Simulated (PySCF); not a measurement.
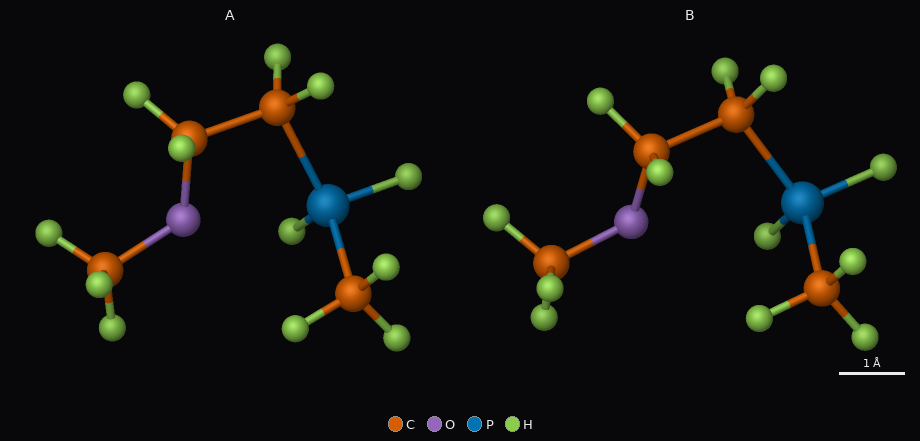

Two geometries of C₄H₁₂OP (charge +1), drawn at one scale. One is the start of a relaxation, the other its converged end. Style: ball-and-stick. Shown face on.

Computed with PySCF 2.14.0, density-fitted response routines, PBE0-D3(BJ)/def2-SVP geometry optimisation, gas phase. 

**Which one is relaxed?**

Structure B is the relaxed one. The start comes from GFN2-xTB. Its atoms were then displaced at random by about 0.01 Å. The atom that moves furthest after the best rigid fit is an H atom (0.50 Å). Largest moves by element: H 0.50 Å, C 0.25 Å, P 0.23 Å, O 0.22 Å. Some distances before and after: O–P 2.284 → 2.677 Å, C–H 1.056 → 1.104 Å, C–O 1.452 → 1.412 Å, C–P 1.852 → 1.813 Å. Bond angles that change, for instance: C–C–P 103.1° → 109.0°, C–P–H 103.6° → 108.2°, H–P–H 100.9° → 104.9°. Among other motions, groups turn about C–C by about 25°. Over 11 geometry steps the energy falls by 0.303 eV.

Timing: the PBE0-D3(BJ)/def2-SVP geometry optimisation behind this (18 atoms in its input) took 1.7 min (wall time) on one thread of Arm Neoverse V1, with a peak memory of 0.6 GiB. The host was shared, so the time is rough.
